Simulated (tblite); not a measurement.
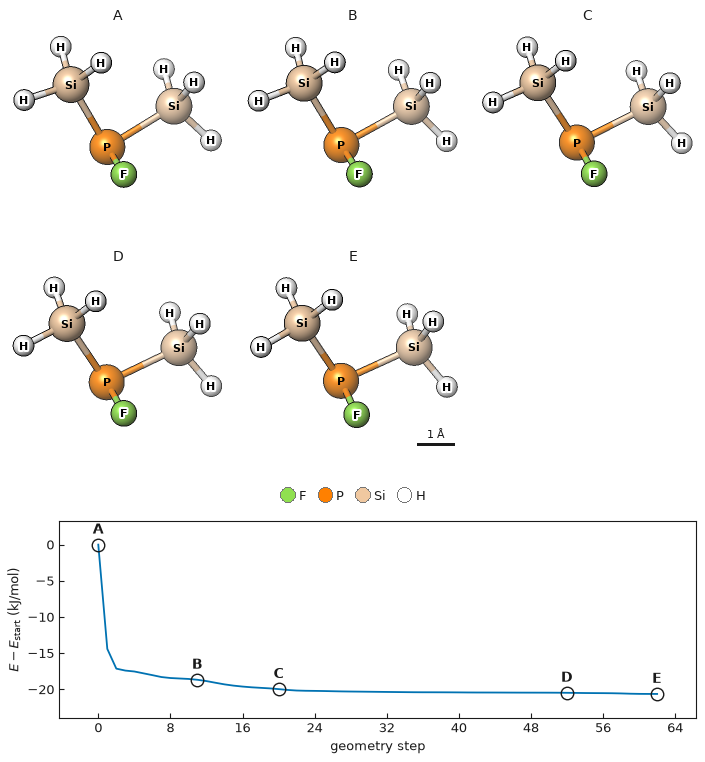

Frames of a relaxation of Si$_{2}$PH$_{6}$F, marked on the history of the run. The picture is a ball-and-stick view, seen at a tilt.

Level of theory: GFN2-xTB geometry optimisation, gas phase (tblite 0.8.0). 

**Describe the path.**

The energy falls by 20.6 kJ/mol in 62 geometry steps. The largest moves after the best rigid fit, 0.29 Å, are those of H atoms. Largest moves by element: H 0.29 Å, P 0.25 Å, F 0.15 Å, Si 0.15 Å. Among the contacts that change: F–P 1.569 → 1.659 Å, P–Si 2.213 → 2.251 Å, H–Si 1.497 → 1.462 Å. Bond angles that change, for instance: Si–P–Si 94.0° → 102.7°, P–Si–H 110.0° → 105.0°, P–Si–H 109.4° → 104.8°. Cost: 0.29 s on 1 thread of Arm Neoverse V1, on a shared host. From step 0 to 11: the P atom moves most (0.09 Å), energy −18.7 kJ/mol. From step 11 to 20: H atoms move most (0.14 Å), energy −1.29 kJ/mol. From step 20 to 52: an H atom moves most (0.10 Å), energy −0.51 kJ/mol. From step 52 to 62: the F atom moves most (0.13 Å), energy −0.16 kJ/mol.

```csv
step,"E − E(0), kJ/mol"
0,0.00
1,-14.41
2,-17.13
3,-17.40
4,-17.53
5,-17.78
6,-18.03
7,-18.29
8,-18.43
9,-18.50
10,-18.56
13,-19.09
15,-19.48
18,-19.79
21,-20.08
24,-20.21
26,-20.26
29,-20.31
32,-20.36
35,-20.39
37,-20.40
40,-20.42
43,-20.43
46,-20.45
48,-20.45
51,-20.46
54,-20.51
57,-20.53
59,-20.60
62,-20.63
```
